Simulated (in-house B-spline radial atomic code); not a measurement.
System: the zinc ion Zn²⁺, configuration [Ar] 3d10. Method: non-relativistic PBE, spin-polarised, spherical fractional occupations, point nucleus, basis-set limit; computed with an in-house B-spline radial code.

```
Z = 30
electrons = 28.0
configuration = [Ar] 3d10
hamiltonian = nr
method = pbe,pbe
spin_polarised = True
```

The run was one of a batch (task.json lists them), launched with:
```bash
python run_scf.py task.json out
```

Wanted: the electron density ρ(r) on a logarithmic scale.

The density falls from 18000 electrons/bohr³ at the inner end (r = 0.00067 bohr) to 0.001 at r = 2.88 bohr, a common measure of the size of an atom or ion. At the nucleus d ln ρ/dr is −60 per bohr, near the cusp value −2Z = −60. The steps in the slope mark the shells; the radial density has its minima at 0.077 and 0.36 bohr.

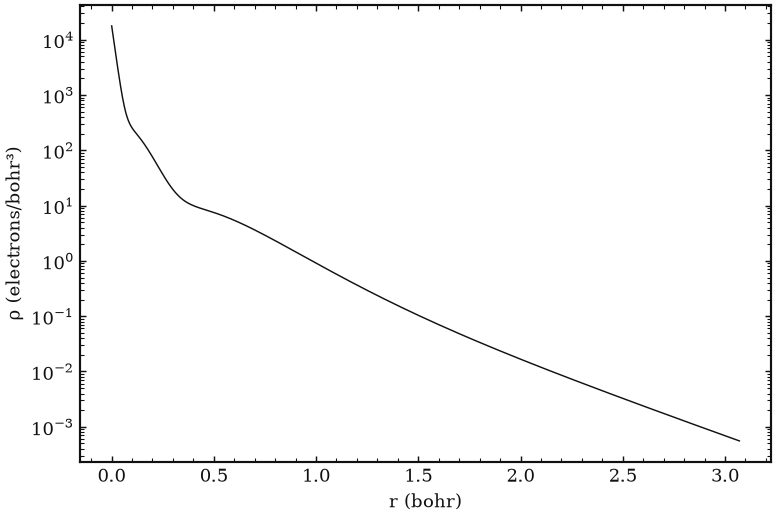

Time and hardware: the calculation behind this took 0.06 s of wall time on one thread (processor not recorded).
